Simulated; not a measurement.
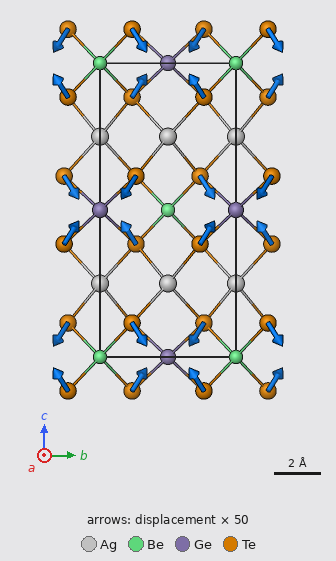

This is a relaxation of crystalline BeAg2GeTe4 (built on the stannite type). The starting structure is drawn; blue arrows show the displacements (the part carried along by the change of the cell is left out), 50 times their true length.

A ball-and-stick model of the conventional cell (2 times the calculation's cell), seen along the a axis. Lengths and directions refer to the drawn axes.

The calculation used DFT, r2SCAN+rVV10, plane waves, PAW.

The input:
```yaml
crystal:
  lattice:
    - [-2.9588241343, 2.9588241343, 6.3968544592]
    - [2.9588241343, -2.9588241343, 6.3968544592]
    - [2.9588241343, 2.9588241343, -6.3968544592]
  atoms:
    - { symbol: Ag, position: [0.75, 0.25, 0.5] }
    - { symbol: Ag, position: [0.25, 0.75, 0.5] }
    - { symbol: Be, position: [0.0, 0.0, 0.0] }
    - { symbol: Ge, position: [0.5, 0.5, 0.0] }
    - { symbol: Te, position: [0.8798531163, 0.8798531163, 0.528617627] }
    - { symbol: Te, position: [0.1201468837, 0.6487645107, 0.0] }
    - { symbol: Te, position: [0.6487645107, 0.1201468837, 0.0] }
    - { symbol: Te, position: [0.3512354893, 0.3512354893, 0.471382373] }
kpoints:
  mp_grid: { grid: [6, 6, 6] }
hamiltonian:
  xc: r2scan
  dispersion: rvv10
scf:
  occupations: { method: fermi_dirac, width: 0.03 }
relax:
  f_tol: 0.01
  cell: {}
  max_steps: 120
output:
  write_density: true
  write_potential: true
  elf: true
  volumetric_format: npy
```

Launched with:
```bash
dft run input.yaml --threads 4 --pin off --max-ram 4608MiB --backend cpu --events-out ev --progress --plain --runs-dir out
```

Q: Describe the change and its energy.

A: The largest moves relative to the cell, 0.028 Å, are those of Te5, Te6, Te7 and Te8. Te5 goes along [−3 −3 −2]. Ag and Be and Ge stay in place. The drawn cell changes as follows: a = b 5.918 → 5.905 Å (−0.2 %), c 12.794 → 13.019 Å (+1.8 %); the volume changes by +1.3 %. Among the contacts that change: Ag1–Te5 2.711 → 2.740 Å, Ge4–Te5 2.660 → 2.644 Å, Be3–Te5 2.465 → 2.480 Å. The space group stays I-42m (No. 121). Over 4 accepted moves (5 points after the start) the energy falls by 2.7 meV per atom. The largest force component goes from 0.16 to 0.0015 eV/Å. Pressure: 0.69 GPa at the start and 0.00 GPa at the end. At 1 point the geometry stayed and the basis and grid were re-selected for the new cell (energy shift of 0.1 meV per atom at most each time). Cost: 86 s on 4 threads of Intel(R) Xeon(R) 6975P-C (Granite Rapids) (shared host), peak memory 1.9 GiB.
